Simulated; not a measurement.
# Zr2CO2/Zr2CO2 (MXene bilayer): a many-body input that goes wrong, and its mend

Aim: the G0W0 gap of Zr2CO2/Zr2CO2 (MXene bilayer). The first input has a fault.

Calculated with an electronic-structure code; G0W0 on LDA, plane waves, PAW; PAW set soft_1.

## (1) The starting structure

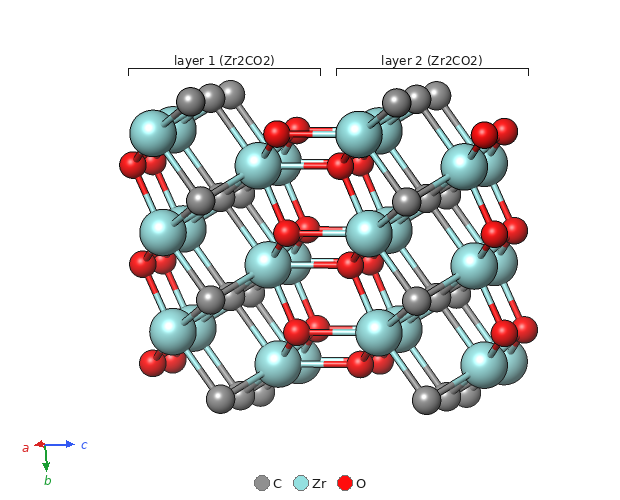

The cell as given, from the side, with the c axis across the page (carbon grey, zirconium light teal, oxygen red). 2×3×1 cells are drawn. Some periodic images of atoms are drawn too.

The cell holds 10 atoms: 2 C, 4 Zr and 4 O. Its edges and angles: a = 3.313 Å, b = 3.313 Å, c = 44.100 Å, α = 90.0°, β = 90.0°, γ = 120.0°. Regions: layer 1 (Zr2CO2), 5 atoms (1 C, 2 Zr and 2 O); layer 2 (Zr2CO2), 5 atoms (1 C, 2 Zr and 2 O). Vacuum lies along c.

The structure was relaxed with LDA. The runs that relaxed it are not among those shown. The Coulomb interaction is cut off across the vacuum.

## (2) First try

input.yaml reads:

```yaml
crystal:
  lattice:
    - [3.3134823961, 0.0, 0.0]
    - [-1.6567411981, 2.86955993, 0.0]
    - [0.0, 0.0, 44.1]
  atoms:
    - { symbol: C, position: [0.0, 0.0, 0.4326138314] }
    - { symbol: Zr, position: [0.3333333333, 0.6666666667, 0.4638190082] }
    - { symbol: Zr, position: [0.6666666667, 0.3333333333, 0.4014638174] }
    - { symbol: O, position: [0.6666666667, 0.3333333333, 0.4825166756] }
    - { symbol: O, position: [0.3333333333, 0.6666666667, 0.3817450274] }
    - { symbol: C, position: [0.0, 0.0, 0.5673861686] }
    - { symbol: Zr, position: [0.3333333333, 0.6666666667, 0.5985361826] }
    - { symbol: Zr, position: [0.6666666667, 0.3333333333, 0.5361809918] }
    - { symbol: O, position: [0.6666666667, 0.3333333333, 0.6182549726] }
    - { symbol: O, position: [0.3333333333, 0.6666666667, 0.5174833244] }
  periodic: [true, true, false]
kpoints:
  mp_grid: { grid: [3, 3, 1] }
hamiltonian:
  xc: lda
  pseudopotentials: { kind: paw, paw: { folder: soft_1 }, xc_functional: pbe }
scf:
  occupations: { method: fermi_dirac, width: 2.0 }
gw:
  n_empty_bands: 442
  ecut_chi: 60
  qp_bands: [v3, c3]
  qp_kpoints: band_edges
  screening: { model: contour_deformation }
```

Launch:

```console
$ dft run input.yaml --threads 8 --pin off --max-ram 17510MiB --backend cpu --events-out ev --progress --plain --runs-dir out
```

Numbers of over 12 decimals in the logs are rounded to 6 here.

The log of the run:

```text
band count auto-derived: 208 (N_el = 80.0; filled up to band 40; 50 by the electrons, moments and atoms)
Engine: dft, aarch64-unknown-linux-gnu
Pseudopotentials: kind: paw
Pseudopotential: C, paw, valence charge 4, recommended cutoff 420 eV (normal), soft_1/C.paw
Pseudopotential: Zr, paw, valence charge 12, recommended cutoff 420 eV (normal), soft_1/Zr.paw
Pseudopotential: O, paw, valence charge 6, recommended cutoff 420 eV (normal), soft_1/O.paw
Functional definition: SPW92
  exchange = slater_x
  correlation = pw_c
Crystal: 10 atoms, lattice volume = 419.313 Å³
Basis set: ecut = 420 eV, 8307 PW (Γ)
Bands: 208, of which v1, the nominal top of the filled ones, is band 40 counted from 1 (39 counted from 0)
Symmetry: 12 space group operations
Space group: P-3m1 (ITA 164), of the structure as read, at distance tolerance 7.5e-5 Å
k-points: 3 of 9
Non-local potential: C, projectors of the file, l = 0: 2, l = 1: 2, l = 2: 1
Non-local potential: Zr, projectors of the file, l = 0: 3, l = 1: 2, l = 2: 2, l = 3: 1
Non-local potential: O, projectors of the file, l = 0: 2, l = 1: 2, l = 2: 1
PAW form: soft (Blöchl's): semilocal exchange-correlation on the pseudo side does not see the compensation charge
PAW frozen core: C, regenerated for the run's functional, and the local potential with it (the file was generated under x = pbe(κ = 0.804, μ = 0.219515), c = pbe(β = 0.066725))
PAW frozen core: Zr, regenerated for the run's functional, and the local potential with it (the file was generated under x = pbe(κ = 0.804, μ = 0.219515), c = pbe(β = 0.066725))
PAW frozen core: O, regenerated for the run's functional, and the local potential with it (the file was generated under x = pbe(κ = 0.804, μ = 0.219515), c = pbe(β = 0.066725))
PAW one-centre angular grid: C, 110 points (default); XC on 64 Gauss nodes
PAW one-centre angular grid: Zr, 590 points (default); XC on 64 Gauss nodes
PAW one-centre angular grid: O, 110 points (default); XC on 64 Gauss nodes
Initial density: superposition of atomic densities (neutral atoms: chi_scale 0, normalization atom)
Initial wavefunctions: pseudopotential atomic-orbital guess
Functional: x = slater, c = lda
SCF iter   1: F=—  HF=-19057.689486 eV  |F-HF|=—  |Δ(HF+E_count)|=         —  Δρ=6.60e-2  dr2=2.32e1  ethr=3.10e-3  ⟨swp⟩=19.3  Hψ=6108  notcnv=0
preconditioner: auto → LDOS  [metal: Δε(μ)=3.297 eV  Ē_g=37.142 eV  σ=2.000 eV  W_gap=0.39  n_scr=28 (ndim 8)  ℏωp=15.4 eV  f_vac=0.686  D(μ)=3.02/eV (n_scr^D=16)  β→1.0]
SCF iter   2: F=—  HF=-19053.339475 eV  |F-HF|=—  |Δ(HF+E_count)|=    4.35e0  Δρ=4.07e-2  dr2=5.88e0  ethr=3.10e-3  ⟨swp⟩=3.0  Hψ=906  notcnv=0
SCF iter   3: F=—  HF=-19052.086390 eV  |F-HF|=—  |Δ(HF+E_count)|=    1.25e0  Δρ=5.13e-3  dr2=1.53e-1  ethr=3.10e-3  ⟨swp⟩=2.0  Hψ=717  notcnv=0
SCF iter   4: F=—  HF=-19052.046407 eV  |F-HF|=—  |Δ(HF+E_count)|=   4.00e-2  Δρ=1.05e-3  dr2=7.52e-3  ethr=1.91e-4  ⟨swp⟩=3.7  Hψ=1097  notcnv=0
SCF iter   5: F=—  HF=-19052.044563 eV  |F-HF|=—  |Δ(HF+E_count)|=   1.84e-3  Δρ=1.59e-4  dr2=2.26e-4  ethr=9.40e-6  ⟨swp⟩=3.0  Hψ=1182  notcnv=0
SCF iter   6: F=—  HF=-19052.044572 eV  |F-HF|=—  |Δ(HF+E_count)|=   9.07e-6  Δρ=4.52e-5  dr2=1.31e-5  ethr=2.83e-7  ⟨swp⟩=3.3  Hψ=1153  notcnv=0
SCF iter   7: F=—  HF=-19052.044572 eV  |F-HF|=—  |Δ(HF+E_count)|=   6.83e-7  Δρ=1.21e-5  dr2=7.54e-7  ethr=1.64e-8  ⟨swp⟩=3.7  Hψ=1173  notcnv=0
SCF iter   8: F=-19052.044571 eV  HF=-19052.044571 eV  |F-HF|=1.78e-8  |Δ(HF+E_count)|=   3.21e-7  Δρ=2.41e-6  dr2=4.22e-8  ethr=1.25e-10  ⟨swp⟩=19.7  Hψ=5506  notcnv=0
Error: refused after 8 iterations: slab_electrons_in_vacuum = 1.09e-3 (threshold 1.00e-6); electrons that its smearing lays highest leave the slab for the vacuum on both its sides, from a quarter of the vector that does not repeat out to the cut: the least energy of a wave there at their k-point stands 19.2 eV under their level, and 1.09e-3 e/Å² of theirs stand a quarter out or further, so that the energy and levels can hang on that vector's length. Under a cutoff below the recommended one the basis itself can leave a density there or draw electrons out: first raise basis.ecutwfc. Narrow scf.occupations.width, or fill by another scf.occupations.method. [rest of the remark cut]
```

It took 4.8 s on 8 threads of Arm Neoverse V2, shared host; peak memory 0.95 GiB.

Q: What is the fault?

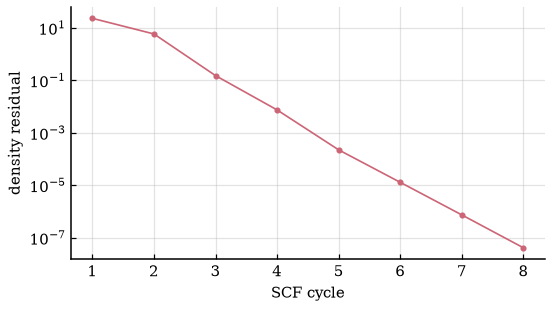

Residual by cycle in this run.

The run ended with an error.

After 8 cycles the residual stands at 4.2e-8.

The program's message: “Error: refused after 8 iterations: slab_electrons_in_vacuum = 1.09e-3 (threshold 1.00e-6); electrons that its smearing lays highest leave the slab for the vacuum on both its sides, from a quarter of t …”

The fault: smeared occupations of electronvolts. A wide smearing fills conduction states and empties valence ones, so the start is no longer the insulator.

## (3) A better input

G0W0 replaces the xc potential by the self-energy, built once from these orbitals. Only a window of levels is corrected, while the sums run over the empty bands that the input names. This step takes PAW set soft_1 files.

input.yaml: that of step 2 with these lines changed.

```diff
@@ -18,3 +18,3 @@
 kpoints:
-  mp_grid: { grid: [3, 3, 1] }
+  mp_grid: { grid: [6, 6, 1] }
 hamiltonian:
@@ -23,6 +23,7 @@
 scf:
-  occupations: { method: fermi_dirac, width: 2.0 }
+  occupations: { method: fixed }
+  convergence: { dr2_threshold: 1.0e-10 }
 gw:
-  n_empty_bands: 442
-  ecut_chi: 60
+  n_empty_bands: 388
+  ecut_chi: 55.0
   qp_bands: [v3, c3]
```

The log of the run:

```text
[...]
Crystal: 10 atoms, lattice volume = 419.313 Å³
Basis set: ecut = 420 eV, 8307 PW (Γ)
Bands: 50, of which v1, the nominal top of the filled ones, is band 40 counted from 1 (39 counted from 0)
[... 1 set-up line as in the run before ...]
[...]
k-points: 7 of 36
[...]
SCF iter   1: F=—  HF=-19042.381035 eV  |F-HF|=—  |Δ(HF+E_count)|=         —  Δρ=9.27e-2  dr2=4.60e1  ethr=3.10e-3  ⟨swp⟩=7.3  Hψ=1891  notcnv=0  defer=54
[...]
SCF iter  16: F=-19029.947437 eV  HF=-19029.947437 eV  |F-HF|=6.37e-10  |Δ(HF+E_count)|=  2.18e-10  Δρ=3.78e-8  dr2=4.01e-12  ethr=1.00e-12  ⟨swp⟩=20.3  Hψ=1806  notcnv=0
SCF 1 converged in 16 iterations: F = -19029.947437 eV  dr2 = 4.01e-12
[...]
NSCF: frozen V_eff on 7 k-points
G₀W₀ screening: q 1/7
[... further progress lines ...]
SCF converged after 16 iterations
Free energy (F): -19029.947437 eV
[...]
0    38     -5.4647   -18.3981     1.8411   -16.9005  0.7387    -5.1238    -5.1212  root
     0    39     -5.4421   -18.4995     1.8697   -16.9750  0.7388    -5.0995    -5.0969  root
     0    40     -5.4421   -18.4995     1.8697   -16.9750  0.7388    -5.0995    -5.0969  root
     0    41     -3.7972   -11.0478    -4.6998   -16.8924  0.7529    -2.5972    -2.6524  root
     0    42     -3.7972   -11.0478    -4.6998   -16.8924  0.7529    -2.5972    -2.6524  root
     0    43     -3.5823   -11.2482    -4.7394   -17.1515  0.7486    -2.3566    -2.4185  root
     1    38     -6.2756   -17.6006     1.6610   -16.2418  0.7341    -5.9759    -5.9733  root
     1    39     -6.2004   -20.0085     2.7840   -17.4179  0.7315    -6.0080    -6.0070  root
[...]
6    40     -7.5386   -20.1788     3.1798   -17.1216  0.7067    -7.4165    -7.4159  root
     6    41     -3.6096   -11.3635    -4.6995   -17.2371  0.7491    -2.3731    -2.4355  root
     6    42     -3.4238   -11.2978    -4.9011   -17.3888  0.7442    -2.1642    -2.2339  root
     6    43     -2.5214   -10.1356    -5.2835   -16.5704  0.7301    -1.3002    -1.3701  root
[key lines of the parts left out:]
Fermi energy:    -5.442050 eV
```

The job ended after 1.8 min (8 threads; peak memory 4.8 GiB; 14 min of CPU time).

This step gave:

- bands summed: 428
- plane waves in the screening matrix: 329
- q-points in the mesh: 36
- G0W0 gap on the mesh: 1.451 eV
- k of the valence top: 0, 0, 0
- k of the conduction bottom: 0, -0.5, 0
- starting gap on the mesh: 0.8085 eV
- Z at the valence top: 0.7388
- Z at the conduction bottom: 0.7541
- least direct G0W0 gap on the computed points: 2.444 eV

The gap on the mesh goes from 0.81 eV to 1.45 eV, a correction of +0.64 eV. Between the two edge states, bare exchange in place of the xc potential would open the gap by 6.16 eV, and correlation takes back 5.51 eV.

## (4) Summary of results

| Item | Value |
| --- | --- |
| first try | crashed after 4.8 s |
| better run | G0W0 gap on the mesh 1.45 eV (6×6×1 mesh, 388 empty bands, screening to 55 eV, PAW set soft_1 files) |

**Reading.** The second run differs in: mesh, empty bands, screening cutoff (eV) and smearing (eV). Bands and cutoff are finite, so the gap is not at the basis limit. The miss can reach some tenths of an eV and take either sign; the mesh is an error of its own. Here neighbouring layers have come within bonding distance, so this is no stack of separate sheets. The mesh in the plane is coarse for a sheet; gap and any exciton binding can still move on denser ones. The many-body steps are scalar-relativistic: spin-orbit coupling is not in them.

[Paths, hosts, dates, memory and timing lines, banners, echoed tables and standing remarks are left out of the program output.]

[Logs are printed without paths, hosts, clocks, repeated set-up lines and the standing remarks that a program may print on its own settings, such as how far it seeks lower states.]

[Runs of the session that timed out or met a known fault of the program may be left out.]

[Cells called generated may have been cut or substituted from an entry of the Crystallography Open Database or the Materials Project.]

[Hosts, paths, dates, database ids (printed as entryN), source tags and the programs' standing remarks are cut or masked in the printed files.]
